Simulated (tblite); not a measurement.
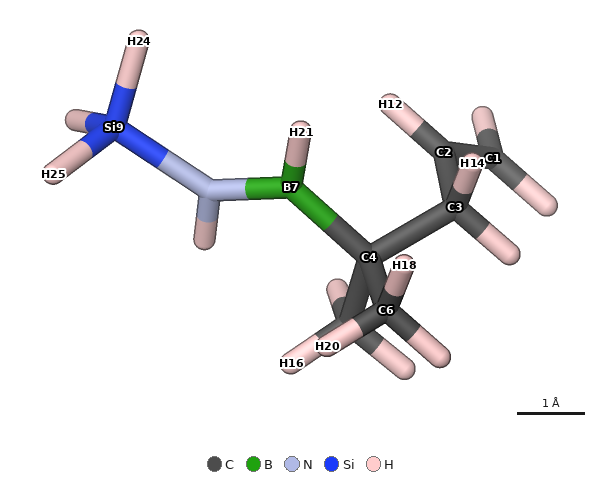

Figure 1. The input geometry (stick view, seen at a tilt; atoms are numbered from 1 in the order of the input).

# C₆H₁₆BNSi: frequency calculation

C₆H₁₆BNSi, SMILES C=CCC(C)(C)BN[SiH3], computed with GFN2-xTB harmonic vibrations, gas phase (tblite 0.8.0).

It belongs to a series of runs on one base structure; here: H on B replaced by NHSiH3.

### The input
```
{"job": {"kind": "ir", "xc": "GFN2-xTB", "basis": "xTB"}, "charge": 0, "multiplicity": 1}
C      2.832509     1.544237    -0.714713
C      1.721832     1.302227    -0.043602
C      1.514594     0.146245     0.878173
C      0.291121    -0.705175     0.466154
C      0.581060    -1.335358    -0.901381
C      0.134309    -1.840047     1.492117
B     -1.033782     0.202273     0.502313
N     -1.877176     0.337229    -0.599038
Si    -3.399077     1.169235    -0.772974
H      3.694329     0.901330    -0.633829
H      2.936215     2.393904    -1.368842
H      0.866361     1.959451    -0.142693
H      2.413064    -0.476506     0.902360
H      1.340631     0.532735     1.886489
H      0.718059    -0.566936    -1.660417
H     -0.233291    -1.992359    -1.204031
H      1.493004    -1.930593    -0.861730
H     -0.025426    -1.439050     2.490228
H      1.024526    -2.468264     1.511370
H     -0.719408    -2.465372     1.238078
H     -1.324926     0.769248     1.487640
H     -1.590375    -0.158543    -1.432301
H     -3.424112     1.662278    -2.153162
H     -3.450310     2.263327     0.191071
H     -4.494665     0.218631    -0.548148
```

The first line tells a small driver script what to run in tblite; the rest is the geometry in Å.

Run on 1 CPU thread, shared host.

Launched with:
```bash
OMP_NUM_THREADS=1 python <driver script> task.json out
```

### Log
```
mode    cm-1     km/mol
  1     -14.4      0.29
  2      30.4      0.77
  3      73.9      0.08
  4      88.4      1.54
  5     100.8      0.54
  6     133.8      0.40
  7     195.3      0.23
  8     218.1      0.09
  9     254.7      1.89
 10     257.0      2.62
 11     278.4      0.34
 12     311.9      0.67
 13     360.7      0.59
 14     406.2      0.64
 15     444.0      1.08
 16     480.8      3.25
 17     568.4     62.70
 18     590.4     50.35
 19     625.8     25.95
 20     671.3     91.64
 21     760.3     69.68
 22     769.6    175.30
 23     782.1    155.97
 24     796.8    289.22
 25     804.5     49.57
 26     837.8    281.69
 27     887.1     12.82
 28     907.0      2.63
 29     918.6      2.27
 30     962.3      0.80
 31     973.0      9.13
 32     982.1      2.92
 33    1020.6      5.55
 34    1027.4      9.93
 35    1053.4     10.38
 36    1094.0      1.27
 37    1159.9      0.96
 38    1190.5      6.67
 39    1205.3     12.35
 40    1229.4     11.63
 41    1264.4     16.89
 42    1276.0      3.75
 43    1313.8      8.97
 44    1386.5    547.52
 45    1401.0      3.11
 46    1416.8      7.55
 47    1421.2      5.00
 48    1474.0      1.44
 49    1502.3      1.26
 50    1505.1      0.41
 51    1516.4      2.61
 52    1518.3      2.88
 53    1718.9     16.69
 54    2219.0    380.50
 55    2239.9    270.46
 56    2296.1    243.18
 57    2605.0    159.71
 58    2944.2     45.09
 59    2957.5     40.44
 60    2997.1      3.82
 61    3001.3    111.72
 62    3010.2     30.83
 63    3021.5     27.73
 64    3022.2     75.90
 65    3034.7     38.25
 66    3044.5     53.77
 67    3092.8     30.12
 68    3115.7     62.17
 69    3418.2      5.36
```

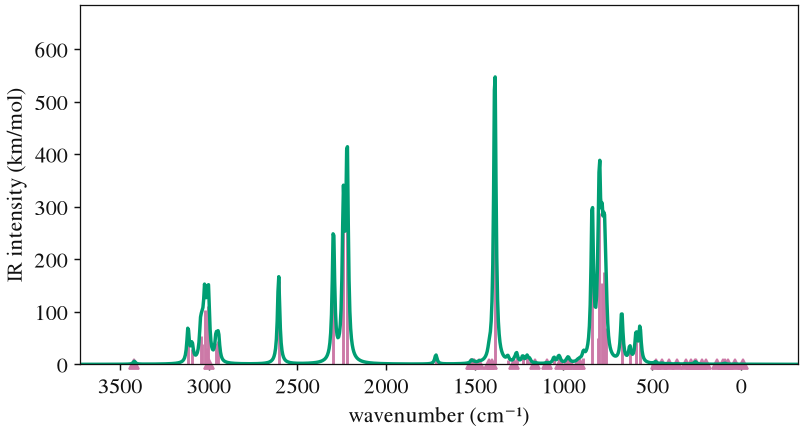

Figure 2. Harmonic infrared spectrum, unscaled: sticks (degenerate modes added up, dark ones marked on the axis) with a Lorentzian envelope of 16 cm⁻¹ full width, scaled to the tallest stick; imaginary modes are drawn at negative wavenumbers. 69 modes from 14i to 3418 cm⁻¹, 1 imaginary beyond 8i (14i cm⁻¹): not a clean minimum; so soft a mode can be a shallow saddle, an incomplete relaxation or noise of the force constants. The strongest line is at 1386 cm⁻¹ (548 km/mol).

### Results in brief

- outcome: converged
- total energy: −732.4604 eV
- zero-point energy: 128.9280 kcal/mol
- wall time: 2.2 s
- peak memory: 0.18 GiB

Hardware used: one thread of Arm Neoverse N1. The machine was shared with other jobs.
